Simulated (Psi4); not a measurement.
## Cu2: single-point calculation

System: Cu2, SMILES [Cu][Cu].
Method: SCS(N)-MP2/cc-pwCVTZ-DK, RHF, sfX2C (Psi4 1.11).

The run did not end well.

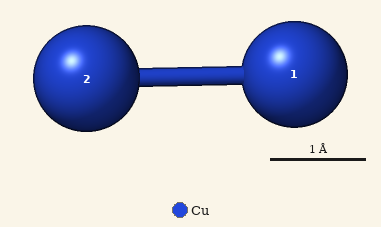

*The input geometry (ball-and-stick view, seen at a tilt; atoms are numbered from 1 in the order of the input). Sticks mark near contacts.*

Bond lengths as drawn: Cu–Cu 2.22 Å.

Input (calc.py):
```python
import psi4

psi4.set_memory('1600 MB')
psi4.set_num_threads(1)
psi4.core.set_output_file('output.dat', False)

mol = psi4.geometry("""
0 1
Cu     0.00000000     0.00000000     0.00000000
Cu     0.00000000     0.00000000     4.19462508
units bohr
""")

psi4.set_options({
    'basis': 'cc-pwCVTZ-DK',
    'reference': 'rhf',
    'scf_type': 'df',
    'relativistic': 'x2c',
})

e_tot, wfn = psi4.energy('scs(n)-mp2', molecule=mol, return_wfn=True)
print('E =', round(e_tot, 9))
for k, v in sorted(psi4.core.scalar_variables().items()):
    print(f'{k:45s} {v:18.10f}')
```

Hardware: 1 thread of Intel Xeon @ 2.50GHz (Skylake/Cascade Lake), 16 GiB of memory available, shared host.

Command:
```bash
python calc.py
```

The program's output:
```
Relativistic analytic gradients are not implemented yet, re-routing to finite differences.

   => Loading Basis Set <=

    Name: CC-PWCVTZ-DK
    Role: ORBITAL
    Keyword: BASIS

         ---------------------------------------------------------
                                   SCF
                              RHF Reference
                        1 Threads,   1525 MiB Core
         ---------------------------------------------------------

  ==> Geometry <==

    Molecular point group: d2h
    Full point group: D_inf_h

    Geometry (in Bohr), charge = 0, multiplicity = 1:

       Center              X                  Y                   Z               Mass
    ------------   -----------------  -----------------  -----------------  -----------------
         CU           0.000000000000     0.000000000000    -2.097312540000    62.929597720000
         CU           0.000000000000     0.000000000000     2.097312540000    62.929597720000

  Running in d2h symmetry.

  Rotational constants: A = ************  B =      0.10874  C =      0.10874 [cm^-1]
  Rotational constants: A = ************  B =   3259.89548  C =   3259.89548 [MHz]
  Nuclear repulsion =  200.494676868713100

  Charge       = 0
  Multiplicity = 1
  Electrons    = 58
  Nalpha       = 29
  Nbeta        = 29

  ==> Algorithm <==

  SCF Algorithm Type is DF.
  DIIS enabled.
  MOM disabled.
  Fractional occupation disabled.
  Guess Type is SAD.
  Energy threshold   = 1.00e-08
  Density threshold  = 1.00e-08
  Integral threshold = 1.00e-12

  ==> Primary Basis <==

  Basis Set: CC-PWCVTZ-DK
    Blend: CC-PWCVTZ-DK
    Number of shells: 56
    Number of basis functions: 204
    Number of Cartesian functions: 258
    Spherical Harmonics?: true
    Max angular momentum: 4

   => Loading Basis Set <=

    Name: (CC-PWCVTZ-DK AUX)
    Role: JKFIT
    Keyword: DF_BASIS_SCF

   => Loading Basis Set <=

    Name: (CC-PWCVTZ-DK AUX)
    Role: DECON
    Keyword: BASIS_RELATIVISTIC

  ==> Integral Setup <==

  DFHelper Memory: AOs need 0.164 GiB; user supplied 1.118 GiB.
  SCF_SUBTYPE=INCORE selected. In-core MEM_DF algorithm will be used.
  Using in-core AOs.

  ==> MemDFJK: Density-Fitted J/K Matrices <==

    J tasked:                   Yes
    K tasked:                   Yes
    wK tasked:                   No
    Memory [MiB]:              1144
    Algorithm:                 Core
    Schwarz Cutoff:           1E-12
    Mask sparsity (%):       8.7995
    Fitting Condition:        1E-10

   => Auxiliary Basis Set <=

  Basis Set: (CC-PWCVTZ-DK AUX)
    Blend: DEF2-UNIVERSAL-JKFIT
    Number of shells: 116
    Number of basis functions: 528
    Number of Cartesian functions: 754
    Spherical Harmonics?: true
    Max angular momentum: 6

 OEINTS: Using relativistic (X2C) overlap, kinetic, and potential integrals.
         ------------------------------------------------------------
         Spin-Free X2C Integrals at the One-Electron Level (SFX2C-1e)
         ------------------------------------------------------------

  ==> X2C Options <==

    Computational Basis: CC-PWCVTZ-DK
    X2C Basis: (CC-PWCVTZ-DK AUX)
    The X2C Hamiltonian will be computed in the X2C Basis

    Comparing only 41 out of 72 elements of H_Dirac

    Comparing only 13 out of 17 elements of H_Dirac

    Comparing only 24 out of 38 elements of H_Dirac

    Comparing only 24 out of 38 elements of H_Dirac

    Comparing only 13 out of 17 elements of H_Dirac

    Comparing only 41 out of 72 elements of H_Dirac

    Comparing only 24 out of 38 elements of H_Dirac

    Comparing only 24 out of 38 elements of H_Dirac

    The 1-norm of |H_X2C - H_Dirac| is: 166.207417945845

    WARNING: The X2C and Dirac Hamiltonians have substatially different eigenvalues!
             This is probably caused by the recontraction of the basis set.

  Minimum eigenvalue in the overlap matrix is 3.4518776287E-04.
  Reciprocal condition number of the overlap matrix is 7.1079227961E-05.
    Using symmetric orthogonalization.

  ==> Pre-Iterations <==

  SCF Guess: Superposition of Atomic Densities via on-the-fly atomic UHF (no occupation information).

   -------------------------
    Irrep   Nso     Nmo
   -------------------------
     Ag        41      41
     B1g       13      13
     B2g       24      24
     B3g       24      24
     Au        13      13
     B1u       41      41
     B2u       24      24
     B3u       24      24
   -------------------------
    Total     204     204
   -------------------------

  ==> Iterations <==

                           Total Energy        Delta E     RMS |[F,P]|

   @DF-RHF iter SAD: -3298.18293334538430   -3.29818e+03   0.00000e+00
    Occupation by irrep:
             Ag   B1g   B2g   B3g    Au   B1u   B2u   B3u
    DOCC [     9,    0,    3,    3,    0,    8,    3,    3 ]
    NA   [     9,    0,    3,    3,    0,    8,    3,    3 ]
    NB   [     9,    0,    3,    3,    0,    8,    3,    3 ]

   @DF-RHF iter   1: -3301.25818981880320   -3.07526e+00   8.06324e-02 DIIS/ADIIS
    Occupation by irrep:
             Ag   B1g   B2g   B3g    Au   B1u   B2u   B3u
    DOCC [     8,    1,    3,    3,    1,    7,    3,    3 ]
    NA   [     8,    1,    3,    3,    1,    7,    3,    3 ]
    NB   [     8,    1,    3,    3,    1,    7,    3,    3 ]

   @DF-RHF iter   2: -3226.10532607853384    7.51529e+01   1.47562e-01 ADIIS
   @DF-RHF iter   3: -3304.09751882198543   -7.79922e+01   5.77919e-02 DIIS/ADIIS
   @DF-RHF iter   4: -3306.22897678046047   -2.13146e+00   1.12427e-02 DIIS/ADIIS
   @DF-RHF iter   5: -3306.32328421430338   -9.43074e-02   2.48530e-03 DIIS/ADIIS
   @DF-RHF iter   6: -3306.33008802280256   -6.80381e-03   7.17459e-04 DIIS/ADIIS
   @DF-RHF iter   7: -3306.33104400345746   -9.55981e-04   1.84697e-04 DIIS/ADIIS
   @DF-RHF iter   8: -3306.33122794980136   -1.83946e-04   4.17814e-05 DIIS
   @DF-RHF iter   9: -3306.33125039362858   -2.24438e-05   3.46760e-05 DIIS
   @DF-RHF iter  10: -3306.33125563431167   -5.24068e-06   5.15813e-06 DIIS
   @DF-RHF iter  11: -3306.33125599181676   -3.57505e-07   3.52257e-06 DIIS
   @DF-RHF iter  12: -3306.33125602931113   -3.74944e-08   2.83600e-07 DIIS
   @DF-RHF iter  13: -3306.33125603033932   -1.02818e-09   6.56231e-08 DIIS
   @DF-RHF iter  14: -3306.33125603039935   -6.00267e-11   2.18299e-08 DIIS
   @DF-RHF iter  15: -3306.33125603040389   -4.54747e-12   4.00803e-09 DIIS
  Energy and wave function converged.

  ==> Post-Iterations <==

    Orbital Energies [Eh]
    ---------------------

    Doubly Occupied:

       1B1u -332.460410     1Ag  -332.460407     2B1u  -41.645782
       2Ag   -41.645779     1B2g  -35.789633     1B3g  -35.789633
       1B2u  -35.789627     1B3u  -35.789627     3B1u  -35.789571
       3Ag   -35.789556     4Ag    -5.143909     4B1u   -5.143177
       5Ag    -3.355157     2B3u   -3.348997     2B2u   -3.348997
       2B3g   -3.348458     2B2g   -3.348458     5B1u   -3.348394
       6Ag    -0.498539     3B3u   -0.487068     3B2u   -0.487068
       1B1g   -0.470244     7Ag    -0.470244     6B1u   -0.462661
       1Au    -0.462661     3B2g   -0.447931     3B3g   -0.447931
       7B1u   -0.437927     8Ag    -0.242523

    Virtual:

       8B1u    0.015256     4B3u    0.057502     4B2u    0.057502
       9Ag     0.076397     4B2g    0.117001     4B3g    0.117001
      10Ag     0.148853     9B1u    0.161495    10B1u    0.187349
       5B3u    0.282684     5B2u    0.282684    11Ag     0.291672
       5B2g    0.369151     5B3g    0.369151    11B1u    0.535963
      12Ag     0.544828     2B1g    0.544828     6B3u    0.608249
       6B2u    0.608249    13Ag     0.633718    12B1u    0.659415
       2Au     0.659415    13B1u    0.671708    14Ag     0.810284
       6B2g    0.816944     6B3g    0.816944    14B1u    1.059421
      15Ag     1.092256     7B2u    1.145906     7B3u    1.145906
       7B2g    1.192046     7B3g    1.192046    15B1u    1.346308
      16Ag     2.078731     8B2u    2.157581     8B3u    2.157581
       3B1g    2.185277    17Ag     2.185277     3Au     2.231611
      16B1u    2.231611     8B3g    2.345501     8B2g    2.345501
      17B1u    2.664159    18Ag     3.336498    18B1u    3.407448
       9B3u    3.905552     9B2u    3.905552    19Ag     3.907499
      20Ag     3.945472     4B1g    3.945472    10B2u    3.951291
      10B3u    3.951291     9B3g    3.951797     9B2g    3.951797
      19B1u    3.955401     4Au     3.955401    20B1u    3.989848
      10B3g    4.000564    10B2g    4.000564    11B3u    4.113151
      11B2u    4.113151    11B3g    4.182524    11B2g    4.182524
      21Ag     4.275323    21B1u    4.638729    12B3u    6.463403
      12B2u    6.463403    22Ag     6.499793     5B1g    6.499793
      23Ag     6.519820     5Au     6.543768    22B1u    6.543768
      12B2g    6.668652    12B3g    6.668652    23B1u    7.033515
      13B3u   11.553763    13B2u   11.553763    24Ag    11.567098
       6B1g   11.567098    14B2u   11.570026    14B3u   11.570026
      13B3g   11.570295    13B2g   11.570295    24B1u   11.573039
       6Au    11.573039    25Ag    11.576731    14B2g   11.609866
      14B3g   11.609866    25B1u   11.737797    15B2u   14.002845
      15B3u   14.002845    15B2g   14.053029    15B3g   14.053029
      26Ag    14.075768    26B1u   14.105833     7B1g   14.144430
      27Ag    14.144430     7Au    14.144453    27B1u   14.144453
      16B2u   14.144590    16B3u   14.144590    16B3g   14.145242
      16B2g   14.145242    17B2g   14.145713    17B3g   14.145713
      17B3u   14.145714    17B2u   14.145714    28B1u   14.147126
       8Au    14.147126    28Ag    14.147127     8B1g   14.147127
      29Ag    14.149900    29B1u   14.179792    30Ag    14.354673
      30B1u   14.486131    18B2u   17.568021    18B3u   17.568021
       9B1g   17.589860    31Ag    17.589860    32Ag    17.622640
      31B1u   17.623218     9Au    17.623218    18B3g   17.715613
      18B2g   17.715613    32B1u   17.968482    19B2u   31.445914
      19B3u   31.445914    33Ag    31.453054    10B1g   31.453054
      20B2u   31.454391    20B3u   31.454391    19B3g   31.454542
      19B2g   31.454542    33B1u   31.456414    10Au    31.456414
      34Ag    31.462393    20B3g   31.479267    20B2g   31.479267
      34B1u   31.574479    21B2u   39.176410    21B3u   39.176410
      21B3g   39.176482    21B2g   39.176482    11B1g   39.176901
      35Ag    39.176901    11Au    39.176912    35B1u   39.176912
      36Ag    39.176946    22B2u   39.177410    22B3u   39.177410
      22B3g   39.177412    22B2g   39.177412    36B1u   39.177692
      12B1g   39.177729    37Ag    39.177729    12Au    39.177730
      37B1u   39.177730    23B3u   45.116437    23B2u   45.116437
      23B3g   45.159559    23B2g   45.159559    38Ag    45.209929
      38B1u   45.270695    24B2u   46.707516    24B3u   46.707516
      13B1g   46.723970    39Ag    46.723970    40Ag    46.741096
      13Au    46.751273    39B1u   46.751273    24B3g   46.827698
      24B2g   46.827698    40B1u   47.045822    41Ag    76.766205
      41B1u   77.470520

    Final Occupation by Irrep:
             Ag   B1g   B2g   B3g    Au   B1u   B2u   B3u
    DOCC [     8,    1,    3,    3,    1,    7,    3,    3 ]
    NA   [     8,    1,    3,    3,    1,    7,    3,    3 ]
    NB   [     8,    1,    3,    3,    1,    7,    3,    3 ]

  @DF-RHF Final Energy: -3306.33125603040389

   => Energetics <=

    Nuclear Repulsion Energy =            200.4946768687130998
    One-Electron Energy =               -5017.1511266376828644
    Two-Electron Energy =                1510.3251937385657584
    Total Energy =                      -3306.3312560304038925

Computation Completed

Properties will be evaluated at   0.000000,   0.000000,   0.000000 [a0]

Properties computed using the SCF density matrix

 Multipole Moments:

 ------------------------------------------------------------------------------------
     Multipole            Electronic (a.u.)      Nuclear  (a.u.)        Total (a.u.)
 ------------------------------------------------------------------------------------

 L = 1.  Multiply by 2.5417464519 to convert [e a0] to [Debye]
 Dipole X            :          0.0000000            0.0000000            0.0000000
 Dipole Y            :          0.0000000            0.0000000            0.0000000
 Dipole Z            :          0.0000000            0.0000000            0.0000000
 Magnitude           :                                                    0.0000000

 ------------------------------------------------------------------------------------

	total time  =         48 seconds =       0.80 minutes
   => Loading Basis Set <=

    Name: (CC-PWCVTZ-DK AUX)
    Role: DECON
    Keyword: BASIS_RELATIVISTIC

 MINTS: Wrapper to libmints.

   Calculation information:
      Number of threads:                 1
      Number of atoms:                   2
      Number of AO shells:              56
      Number of SO shells:              28
      Number of primitives:            448
      Number of atomic orbitals:       258
      Number of basis functions:       204

      Number of irreps:                  8
      Integral cutoff                 1.00e-12
      Number of functions per irrep: [  41   13   24   24   13   41   24   24 ]

 OEINTS: Overlap, kinetic, potential, dipole, and quadrupole integrals
         stored in file 35.

      Computing two-electron integrals...
```

What the run reported:

```csv
quantity,value
outcome,stopped at the time limit
wall time,6.2 min
peak memory,0.87 GiB
```

The run was cut off by its time limit, so the output is incomplete.
